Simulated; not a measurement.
# Random alloy of the polar orthorhombic (Pca2_1) HfO2-TiO2 line, x = 0.5 (96 atoms), relaxed: mesh and functional compared

Which bonds does the relaxation leave, and how do the Kohn-Sham gap, forces and pressure change with k-mesh and functional?

Calculated with an electronic-structure code: Kohn-Sham DFT, PBE, PAW (set soft_2), plane waves; cutoff 420 eV, k-mesh 2×2×2, fermi-dirac smearing of 0.025 eV.

**The cell**

The cell holds 96 atoms: 16 Ti, 16 Hf and 64 O. Cell: a = 10.277 Å, b = 9.848 Å, c = 9.906 Å, α = 90.0°, β = 90.0°, γ = 90.0°. It derives from HfO2 (polar orthorhombic (Pca2_1) HfO2-TiO2) and TiO2, repeated 2×2×2. Polar orthorhombic (Pca2_1) HfO2-TiO2: 96 atoms, 16 of 32 Hf sites given to Ti at random, cell and internal coordinates interpolated linearly between the end members (Vegard's rule); not relaxed, displaced by a Gaussian of 0.02 Å. Lattice constants are starting values near those of PBE.

Cell and atoms were relaxed with PBE. The walk converged after 18 steps by the program's count, with a largest force component of 0.00611 eV/Å; it began at an r.m.s. force component of 0.86 eV/Å. The edges went from 10.277, 9.848, 9.906 to 11.410, 9.542, 10.171 Å, and the volume from 10.442 to 11.534 Å³ an atom (+10.5 %).

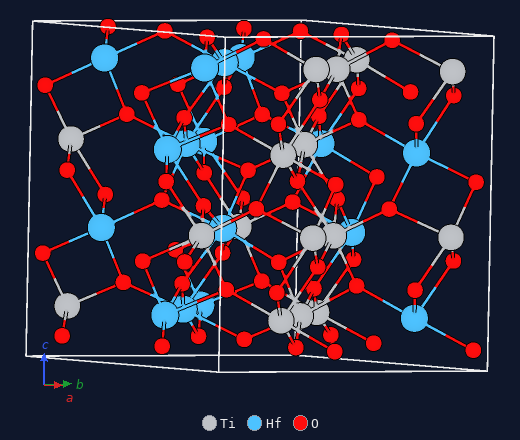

The relaxed cell. Some periodic images of atoms are drawn too.

The input of the reference single point:

```yaml
crystal:
  lattice:
    - [11.40948, -0.04573, -0.00221]
    - [-0.04382, 9.54203, 0.0025]
    - [-0.00213, 0.00252, 10.17115]
  atoms:
    - { symbol: Ti, position: [0.02829, 0.12974, 0.15067] }
    - { symbol: Hf, position: [0.4689, 0.38616, 0.40263] }
    - { symbol: Hf, position: [0.28421, 0.37789, 0.15232] }
    - { symbol: Hf, position: [0.21342, 0.11764, 0.39366] }
    [... 90 atom lines left out ...]
    - { symbol: O, position: [0.57717, 0.73211, 0.49381] }
    - { symbol: O, position: [0.93214, 0.76573, 0.73598] }
kpoints:
  mp_grid: { grid: [2, 2, 2] }
hamiltonian:
  xc: pbe
scf:
  occupations: { method: fermi_dirac, width: 0.025 }
output:
  forces: true
  stress: true
  populations: true
  dos:
    method: { smearing: { sigma: 0.08 } }
    de: 0.05
    projected: { site_lists: { Hf: [Hf], O: [O], Ti: [Ti] } }
  eigenvalues: true
  write_density: true
  write_potential: true
  volumetric_format: npy
```

**Bonds after relaxation**

Bonds by pair of elements; cutoffs follow the first minimum of g(r), held within bounds set by covalent radii, and pairs that aren't listed don't count as bonded:

```csv
pair A-B,cutoff (Å),bonds,mean length (Å),spread (Å),shortest (Å),B about A,A about B
O-Hf,2.82,96,2.10,0.075,1.99,1.5,6
O-Ti,2.68,96,2.01,0.132,1.83,1.5,6
```

How many atoms have how many bonded neighbours:

```csv
element,mean,3,6
Hf,6,0,16
O,3,64,0
Ti,6,0,16
```

**Levels of theory**

Single points at the relaxed geometry:

| functional | k-mesh | Kohn-Sham gap (eV) | pressure (GPa) | r.m.s. force component (eV/Å) | SCF cycles | time |
| --- | --- | --- | --- | --- | --- | --- |
| PBE | 2×2×2 | 2.885 | -0.01 | 0.002 | 11 | 9 s |
| PBE | 3×3×3 | 2.885 | -0.01 | 0.002 | 11 | 16 s |
| PBE | 1×1×1 | 2.881 | 0.04 | 0.013 | 10 | 4.5 s |
| HSE06 | 1×1×1 | 4.474 | -6.30 | 0.090 | 26 | 47 s |
| r2SCAN | 2×2×2 | 3.255 | -5.22 | 0.028 | 12 | 11 s |
| PBEsol | 2×2×2 | 2.860 | -6.66 | 0.036 | 12 | 9.3 s |

The gap is that between the highest filled and lowest empty Kohn-Sham level on the run's k-points. Cutoffs: 420 eV for PBE, HSE06 and PBEsol; 500 eV for r2SCAN.

**Findings**

The relaxation changed a cell angle by 0.5°, the edge ratios by 14.1 % and moved atoms by 0.43 Å r.m.s., so the cell may have left the structure that it is named for. The Kohn-Sham gap is 2.89 eV with PBE on the 2×2×2 mesh and 2.89 eV on 3×3×3. On the 1×1×1 mesh HSE06 changes the gap by +1.59 eV against PBE. Carrying that shift over to the 3×3×3 mesh gives 2.89 + 1.59 = 4.48 eV, an estimate that takes the shift to be alike at all k-points. On the reference's mesh the gap changes with r2SCAN by +0.37 eV and PBEsol by -0.02 eV. Against the reference the pressure changes with r2SCAN by -5.2 GPa and PBEsol by -6.7 GPa; a negative change means a smaller volume than PBE would take. The denser mesh moves the energy by -0.0 meV/atom and the pressure by +0.00 GPa.

Limits: All single points share the geometry relaxed with PBE. One random arrangement of the atoms on their sites. Spin–orbit coupling is left out, which matters for the levels of the heavy elements. In some runs the program notes that the exchange threshold is loose for the stress and the SCF threshold is loose for the stress.

Measured cost of this study's runs, whether or not they are used above (HfTiO4, 96 atoms), all on 1 × NVIDIA H100 80GB HBM3 with 9 threads of AMD EPYC 7R13 (Zen 3), shared host:

| run | level | k-mesh | cutoff | wall time |
| --- | --- | --- | --- | --- |
| SCF | PBE | 2×2×2 | 420 eV | 5.1 s |
| cell relaxation | PBE | 2×2×2 | 420 eV | 73 s |
| SCF and DOS | PBE | 2×2×2 | 420 eV | 9 s |
| SCF and DOS | PBE | 3×3×3 | 420 eV | 16 s |
| SCF and DOS | PBE | 1×1×1 | 420 eV | 4.5 s |
| SCF and DOS | HSE06 | 1×1×1 | 420 eV | 47 s |
| SCF and DOS | r2SCAN | 2×2×2 | 500 eV | 11 s |
| SCF and DOS | PBEsol | 2×2×2 | 420 eV | 9.3 s |

[Logs are printed without paths, hosts, clocks, repeated set-up lines and the standing remarks that a program may print on its own settings, such as how far it seeks lower states.]

[Hosts, paths, dates, database ids (printed as entryN), source tags and the programs' standing remarks are cut or masked in the printed files.]
